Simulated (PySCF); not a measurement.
## Geometry relaxation, with input and output: CH$_{2}$GeNO (part 3 of 3)

CH$_{2}$GeNO, multiplicity 2; TPSS/LANL2DZ, UKS, core potentials lanl2dz (PySCF 2.14.0). The geometry: force field.

Geometry of the input (Å):
```
O  1.4902  -1.4482  1.5703
C  0.7580  -1.1783  0.5492
N  0.0312  -0.9400  -0.4985
Ge -0.9028  0.6122  -0.5842
H  -0.5165  1.4508  -1.8060
H  -0.8180  1.4394  0.7231
```

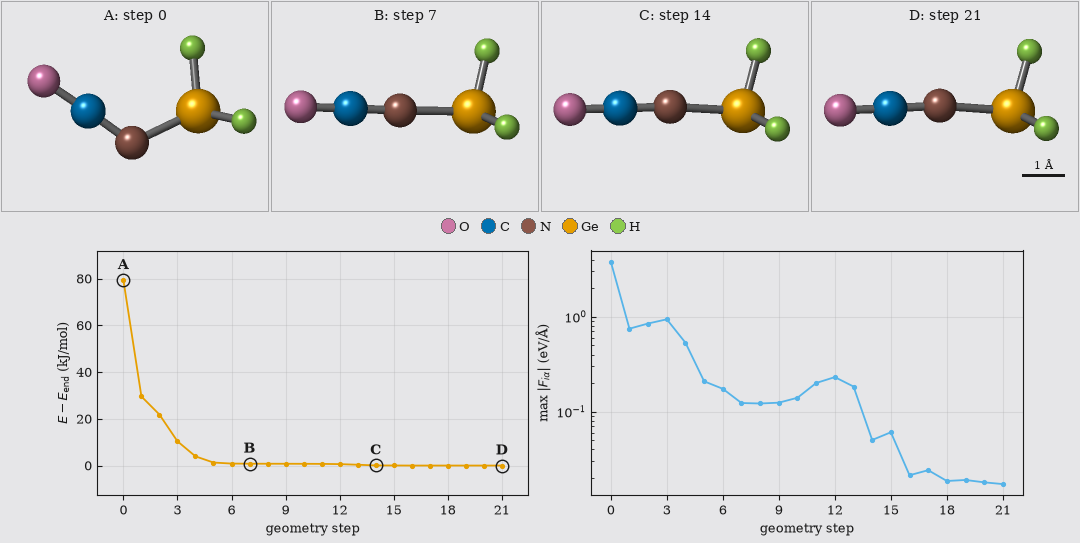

Frames of the relaxation (ball-and-stick view, seen at a tilt) above the curves, on which the letters mark them (steps are counted from 0).

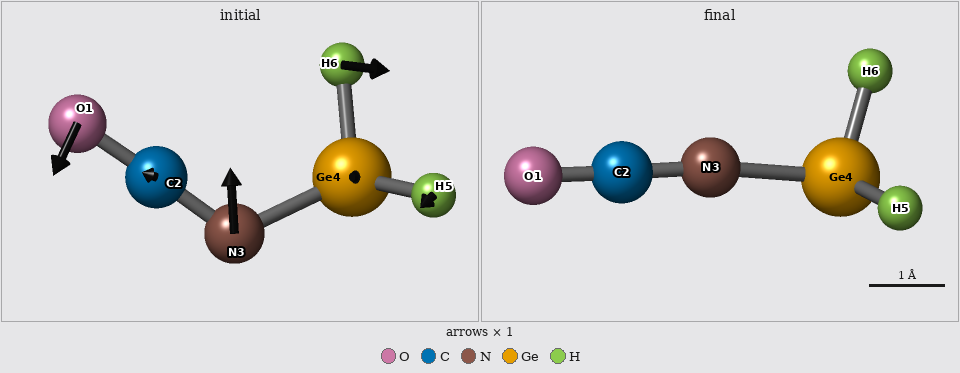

Before (left) and after (right) the relaxation, at one scale (ball-and-stick view, seen at a tilt). The black arrows give the displacements, at true length. The energy falls by 79.3 kJ/mol in 21 geometry steps. The largest force component goes from 3.8 to 0.017 eV/Å. The largest move after the best rigid fit is that of N3, 0.89 Å. Largest moves by element: N 0.89 Å, O 0.80 Å, H 0.69 Å, C 0.22 Å, Ge 0.16 Å. Distances before and after: C2–N3 1.297 → 1.218 Å, O1–C2 1.285 → 1.218 Å, Ge4–H5 1.531 → 1.554 Å, N3–Ge4 1.814 → 1.832 Å. Among the angles that change: C2–N3–Ge4 118.9° → 171.4°, N3–Ge4–H6 112.9° → 105.6°, N3–Ge4–H5 112.1° → 105.7°. (Atoms are counted from 1 in the order of the input.)

```
Step   21 : Displace = 8.738e-04/1.656e-03 (rms/max) Trust = 8.875e-04 (-) Grad = 2.097e-04/4.190e-04 (rms/max) E (change) = -173.0385492464 (-1.804e-07) Quality = 0.101
Hessian Eigenvalues: 2.69560e-04 4.46386e-03 4.16722e-02 ... 2.87781e-01 8.61101e-01 9.63068e-01
Converged! =D

converged: True
O           1.79498933       -2.17675474        0.19204342
C           0.97476982       -1.29440069        0.01105351
N           0.16891266       -0.39810118       -0.16261233
Ge         -1.21570760        0.75171688       -0.50531365
H          -0.79384052        1.55122735       -1.76942270
H          -1.31320096        1.67208820        0.74239611

WARN: HOMO -0.0577186355671735 >= LUMO -0.0577186355671664

converged SCF energy = -173.038549247384  <S^2> = 0.75119056  2S+1 = 2.0011902
E(TPSS) = -173.038549247
```

**Trajectory as extended XYZ (Å, eV, eV/Å), 22 frames, from step=0 to step=21**
```
6
Properties=species:S:1:pos:R:3:forces:R:3 step=0 energy=-4707.79639
O     1.4902   -1.4482    1.5703   -2.6566   0.7640  -3.8096
C     0.7580   -1.1783    0.5492    0.8753  -0.5863   0.9436
N     0.0312   -0.9400   -0.4985    3.1491  -1.5296   3.3591
Ge   -0.9028    0.6122   -0.5842   -1.8830   1.3695  -0.3632
H    -0.5165    1.4508   -1.8060    0.2775   0.0031  -0.2311
H    -0.8180    1.4394    0.7231    0.2328  -0.0229   0.0978
6
Properties=species:S:1:pos:R:3:forces:R:3 step=1 energy=-4708.31230
O     1.4861   -1.5517    1.5081   -0.0667   0.0271  -0.2708
C     0.7977   -1.1779    0.5761   -0.1398  -0.3401  -0.1784
N     0.1065   -0.8785   -0.4171    0.3097   0.4455   0.7487
Ge   -1.0204    0.6299   -0.5918   -0.0670  -0.0457  -0.2739
H    -0.4855    1.4156   -1.8140   -0.0337  -0.0623  -0.1135
H    -0.8482    1.4957    0.6884   -0.0038  -0.0166   0.0913
6
Properties=species:S:1:pos:R:3:forces:R:3 step=2 energy=-4708.39257
O     1.5082   -1.6794    1.4865    0.4478  -0.2684   0.5091
C     0.8289   -1.1957    0.6142   -0.3082  -0.1748  -0.5140
N     0.1619   -0.7989   -0.3461   -0.3039   0.8489   0.1698
Ge   -1.0284    0.6574   -0.5983    0.1666  -0.3125  -0.1500
H    -0.5198    1.3943   -1.8678   -0.0255  -0.0697   0.0127
H    -0.9172    1.5665    0.6657    0.0241  -0.0278  -0.0278
6
Properties=species:S:1:pos:R:3:forces:R:3 step=3 energy=-4708.51112
O     1.5678   -1.9116    1.3807    0.4273  -0.3016   0.6147
C     0.8781   -1.2158    0.6733   -0.1489  -0.2294  -0.5794
N     0.2265   -0.6099   -0.1647   -0.6561   0.9398  -0.0680
Ge   -1.0609    0.6885   -0.6080    0.4382  -0.4488   0.0776
H    -0.5084    1.3101   -1.9206   -0.0627   0.0271   0.0553
H    -1.0706    1.6824    0.5970   -0.0018   0.0188  -0.1088
6
Properties=species:S:1:pos:R:3:forces:R:3 step=4 energy=-4708.57800
O     1.6288   -2.0182    1.2569    0.0903  -0.0616   0.3255
C     0.8967   -1.2326    0.6871    0.1390  -0.3091  -0.4195
N     0.2102   -0.4972    0.0022   -0.3762   0.5326   0.0838
Ge   -1.0582    0.7008   -0.6088    0.1536  -0.2907   0.0712
H    -0.4403    1.2544   -1.9209   -0.0377   0.0862   0.0463
H    -1.2154    1.7553    0.5284    0.0351   0.0376  -0.1045
6
Properties=species:S:1:pos:R:3:forces:R:3 step=5 energy=-4708.60542
O     1.6845   -2.0291    1.1833   -0.1276   0.0675   0.0633
C     0.9013   -1.2454    0.6735    0.2034  -0.2088  -0.1566
N     0.1508   -0.4700    0.1124    0.0525   0.0670   0.1800
Ge   -1.0567    0.6896   -0.6120   -0.1246  -0.0270  -0.0562
H    -0.3573    1.2426   -1.8818   -0.0180   0.0629  -0.0080
H    -1.2974    1.7754    0.4731    0.0104   0.0402  -0.0301
6
Properties=species:S:1:pos:R:3:forces:R:3 step=6 energy=-4708.61001
O     1.6828   -2.0363    1.1937   -0.0879   0.0526  -0.0258
C     0.9109   -1.2557    0.6628   -0.0231  -0.0258  -0.0973
N     0.1531   -0.4759    0.1125    0.1741   0.0002   0.1601
Ge   -1.0562    0.6891   -0.6117   -0.0846  -0.0540  -0.0467
H    -0.3742    1.2609   -1.8840    0.0042   0.0140   0.0010
H    -1.2965    1.7837    0.4642    0.0153   0.0135   0.0030
6
Properties=species:S:1:pos:R:3:forces:R:3 step=7 energy=-4708.61060
O     1.6821   -2.0350    1.1889   -0.0125   0.0011  -0.0172
C     0.9131   -1.2554    0.6545   -0.0076  -0.0929   0.0018
N     0.1500   -0.4775    0.1133    0.0657   0.1234   0.0416
Ge   -1.0611    0.6857   -0.6132   -0.0411  -0.0297  -0.0284
H    -0.3744    1.2667   -1.8794   -0.0028  -0.0033  -0.0096
H    -1.2936    1.7825    0.4629   -0.0033   0.0014   0.0067
6
Properties=species:S:1:pos:R:3:forces:R:3 step=8 energy=-4708.61072
O     1.6809   -2.0382    1.1861    0.0055  -0.0073  -0.0054
C     0.9145   -1.2560    0.6524   -0.0487  -0.0671  -0.0274
N     0.1524   -0.4772    0.1104    0.0746   0.1219   0.0494
Ge   -1.0614    0.6871   -0.6125   -0.0317  -0.0417  -0.0205
H    -0.3797    1.2684   -1.8816   -0.0024  -0.0041  -0.0018
H    -1.2928    1.7828    0.4656    0.0012  -0.0016   0.0008
6
Properties=species:S:1:pos:R:3:forces:R:3 step=9 energy=-4708.61084
O     1.6819   -2.0438    1.1729    0.0235  -0.0125   0.0080
C     0.9166   -1.2570    0.6450   -0.0862  -0.0510  -0.0564
N     0.1534   -0.4761    0.1067    0.0819   0.1244   0.0553
Ge   -1.0633    0.6896   -0.6112   -0.0241  -0.0549  -0.0128
H    -0.3867    1.2723   -1.8829   -0.0022  -0.0030   0.0068
H    -1.2938    1.7822    0.4706    0.0057  -0.0024  -0.0058
6
Properties=species:S:1:pos:R:3:forces:R:3 step=10 energy=-4708.61104
O     1.6858   -2.0562    1.1348    0.0496  -0.0162   0.0270
C     0.9210   -1.2598    0.6216   -0.1402  -0.0335  -0.0969
N     0.1547   -0.4735    0.0949    0.0900   0.1284   0.0636
Ge   -1.0700    0.6952   -0.6075   -0.0085  -0.0761  -0.0009
H    -0.4052    1.2840   -1.8831   -0.0028   0.0003   0.0164
H    -1.2955    1.7797    0.4839    0.0103  -0.0011  -0.0141
6
Properties=species:S:1:pos:R:3:forces:R:3 step=11 energy=-4708.61139
O     1.6949   -2.0803    1.0482    0.0818  -0.0168   0.0512
C     0.9293   -1.2663    0.5656   -0.2005  -0.0180  -0.1411
N     0.1580   -0.4673    0.0650    0.0910   0.1352   0.0713
Ge   -1.0860    0.7066   -0.5984    0.0145  -0.1037   0.0125
H    -0.4492    1.3125   -1.8806   -0.0032   0.0052   0.0279
H    -1.2968    1.7728    0.5141    0.0157   0.0020  -0.0242
6
Properties=species:S:1:pos:R:3:forces:R:3 step=12 energy=-4708.61243
O     1.7069   -2.1109    0.9204    0.1011  -0.0136   0.0681
C     0.9399   -1.2748    0.4802   -0.2313  -0.0064  -0.1635
N     0.1655   -0.4554    0.0181    0.0817   0.1268   0.0751
Ge   -1.1096    0.7206   -0.5834    0.0359  -0.1182   0.0197
H    -0.5177    1.3553   -1.8731   -0.0026   0.0093   0.0328
H    -1.2948    1.7612    0.5577    0.0169   0.0064  -0.0303
6
Properties=species:S:1:pos:R:3:forces:R:3 step=13 energy=-4708.61512
O     1.7212   -2.1456    0.7493    0.0841  -0.0039   0.0599
C     0.9516   -1.2842    0.3649   -0.1840  -0.0128  -0.1357
N     0.1792   -0.4337   -0.0406    0.0483   0.0954   0.0646
Ge   -1.1386    0.7334   -0.5614    0.0406  -0.0972   0.0169
H    -0.6090    1.4089   -1.8569    0.0001   0.0102   0.0250
H    -1.2907    1.7448    0.6100    0.0125   0.0084  -0.0272
6
Properties=species:S:1:pos:R:3:forces:R:3 step=14 energy=-4708.61832
O     1.7406   -2.1814    0.5120    0.0169   0.0096   0.0180
C     0.9594   -1.2964    0.2110   -0.0409  -0.0214  -0.0503
N     0.1899   -0.4049   -0.0995    0.0107   0.0215   0.0346
Ge   -1.1724    0.7426   -0.5328    0.0070  -0.0206   0.0051
H    -0.7098    1.4725   -1.8236    0.0027   0.0043   0.0033
H    -1.2941    1.7227    0.6676    0.0041   0.0013  -0.0100
6
Properties=species:S:1:pos:R:3:forces:R:3 step=15 energy=-4708.61845
O     1.7631   -2.2045    0.2304   -0.0254   0.0123   0.0025
C     0.9607   -1.3071    0.0418    0.0607  -0.0015   0.0036
N     0.1820   -0.3887   -0.1420   -0.0161  -0.0298  -0.0124
Ge   -1.2061    0.7502   -0.5042   -0.0191   0.0330   0.0082
H    -0.7843    1.5359   -1.7764    0.0026  -0.0023  -0.0091
H    -1.3100    1.6917    0.7273    0.0001  -0.0090   0.0040
6
Properties=species:S:1:pos:R:3:forces:R:3 step=16 energy=-4708.61882
O     1.7642   -2.1923    0.3142   -0.0080  -0.0061  -0.0151
C     0.9606   -1.3055    0.0860    0.0145   0.0186   0.0214
N     0.1764   -0.4001   -0.1343    0.0070  -0.0200  -0.0102
Ge   -1.1986    0.7489   -0.5142   -0.0120   0.0175  -0.0045
H    -0.7606    1.5232   -1.7885    0.0007  -0.0066  -0.0007
H    -1.3042    1.6971    0.7120   -0.0004  -0.0048   0.0047
6
Properties=species:S:1:pos:R:3:forces:R:3 step=17 energy=-4708.61877
O     1.7732   -2.1928    0.2395   -0.0067  -0.0064  -0.0118
C     0.9626   -1.3053    0.0413    0.0145   0.0214   0.0242
N     0.1714   -0.3988   -0.1469    0.0032  -0.0188  -0.0209
Ge   -1.2082    0.7514   -0.5078   -0.0068   0.0142   0.0010
H    -0.7773    1.5396   -1.7761   -0.0010  -0.0045  -0.0004
H    -1.3083    1.6857    0.7294   -0.0017  -0.0041   0.0037
6
Properties=species:S:1:pos:R:3:forces:R:3 step=18 energy=-4708.61877
O     1.7790   -2.1912    0.2029    0.0037   0.0006   0.0030
C     0.9668   -1.3016    0.0216    0.0018   0.0019   0.0036
N     0.1710   -0.3966   -0.1534   -0.0057   0.0012  -0.0186
Ge   -1.2127    0.7528   -0.5047    0.0052  -0.0039   0.0096
H    -0.7863    1.5449   -1.7719   -0.0023   0.0033   0.0010
H    -1.3110    1.6791    0.7386   -0.0013   0.0001  -0.0017
6
Properties=species:S:1:pos:R:3:forces:R:3 step=19 energy=-4708.61879
O     1.7830   -2.1875    0.2019    0.0040   0.0009   0.0002
C     0.9685   -1.3002    0.0196   -0.0030   0.0010   0.0070
N     0.1694   -0.3981   -0.1557   -0.0003   0.0040  -0.0191
Ge   -1.2132    0.7528   -0.5052    0.0031  -0.0058   0.0079
H    -0.7869    1.5465   -1.7714   -0.0018   0.0026   0.0018
H    -1.3112    1.6771    0.7396   -0.0009   0.0004  -0.0012
6
Properties=species:S:1:pos:R:3:forces:R:3 step=20 energy=-4708.61879
O     1.7892   -2.1819    0.1977    0.0035   0.0023  -0.0017
C     0.9716   -1.2974    0.0156   -0.0084   0.0005   0.0087
N     0.1686   -0.3988   -0.1593    0.0085   0.0034  -0.0180
Ge   -1.2144    0.7523   -0.5054   -0.0008  -0.0047   0.0060
H    -0.7898    1.5490   -1.7704   -0.0013   0.0016   0.0016
H    -1.3120    1.6744    0.7410   -0.0008   0.0002  -0.0001
6
Properties=species:S:1:pos:R:3:forces:R:3 step=21 energy=-4708.61880
O     1.7950   -2.1768    0.1920    0.0025   0.0030  -0.0024
C     0.9748   -1.2944    0.0111   -0.0086  -0.0010   0.0093
N     0.1689   -0.3981   -0.1626    0.0124   0.0035  -0.0173
Ge   -1.2157    0.7517   -0.5053   -0.0042  -0.0021   0.0049
H    -0.7938    1.5512   -1.7694   -0.0009   0.0006   0.0011
H    -1.3132    1.6721    0.7424   -0.0007  -0.0006   0.0007
```

**Key numbers**

```tsv
quantity	value
outcome	converged
total energy	−173.038549 hartree
basis functions	39
⟨S²⟩	0.751
dipole moment	3.41 D
wall time	2.8 min
peak memory	0.46 GiB
```

Hardware used: one thread of Arm Neoverse V2. The host was shared with other jobs.
